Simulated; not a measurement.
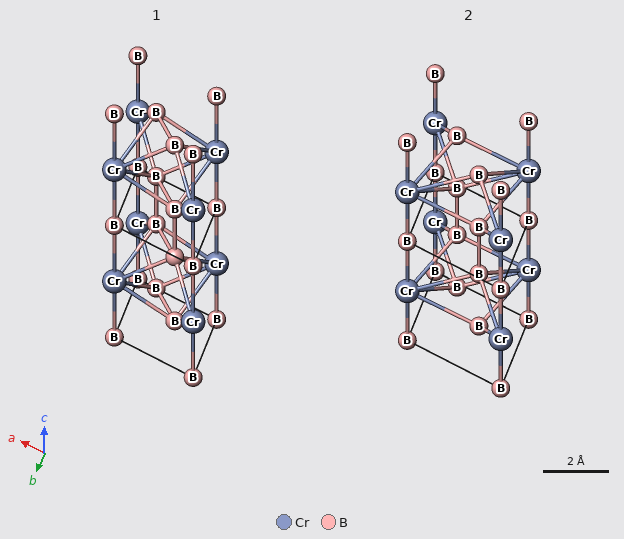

Two geometries of a crystal of CrB$_{5}$ (a generated structure, set up in P6/mmm) (coarse preliminary run), drawn at one scale. One is the start of a relaxation, the other its converged end. A ball-and-stick model of the cell of the calculation, repeated 1 × 1 × 2 with one cell outlined, seen from a free direction.

These are results of an electronic-structure code, DFT PBE, scalar-relativistic, plane waves, PAW, not measurements. (plane-wave cutoff 420 eV; k-point mesh 6 × 6 × 6; occupations gaussian; smearing width 0.1 eV; collinear spin; cell and atoms relaxed; force threshold 0.04 eV/Å; at most 70 steps)

Question: Which one is relaxed?

Answer: Structure 1 is the relaxed one. Over 7 accepted moves (10 points after the start) the energy falls by 2.330 eV per cell of the calculation. Largest force component: 0.98 eV/Å at the start, 0.0077 eV/Å at the end. The pressure goes from −15.74 to −0.01 GPa. The line search rejected the trial step at point 5 of the run. The SCF was repeated twice at an unchanged geometry on a basis and grid sized afresh for the cell, which shifted the energy by 12.0 meV per cell of the calculation at most. The largest moves relative to the cell, 0.093 Å, are those of B atoms. Cr stays in place. Cell: a = b 3.968 → 3.345 Å (−15.7 %), c 3.716 → 4.192 Å (+12.8 %). Volume −19.8 %. Some distances before and after: B–B 1.969 → 2.406 Å, B–B 2.291 → 1.931 Å, B–B 2.452 → 2.128 Å, B–Cr 1.858 → 2.096 Å. Among the angles between lasting bonds that change: Cr–B–Cr 105.4° → 94.6°, Cr–B–B 113.3° → 121.9°. The space group stays P6/mmm (No. 191). The program noted that the starting moments weren't kept. The run may lie on a higher electronic state than the lowest, so the end point isn't shown to be the ground-state structure.

Timing: the PBE cell relaxation behind this (6 atoms in its input) took 72 s (wall time) on one thread of Arm Neoverse V1, with a peak memory of 0.35 GiB. The command was `dft run input.yaml --threads 1 --pin off --max-ram 2560MiB --backend cpu --events-out ev --progress --plain --runs-dir out`. The host was shared, so the time is rough. The program was a development build.
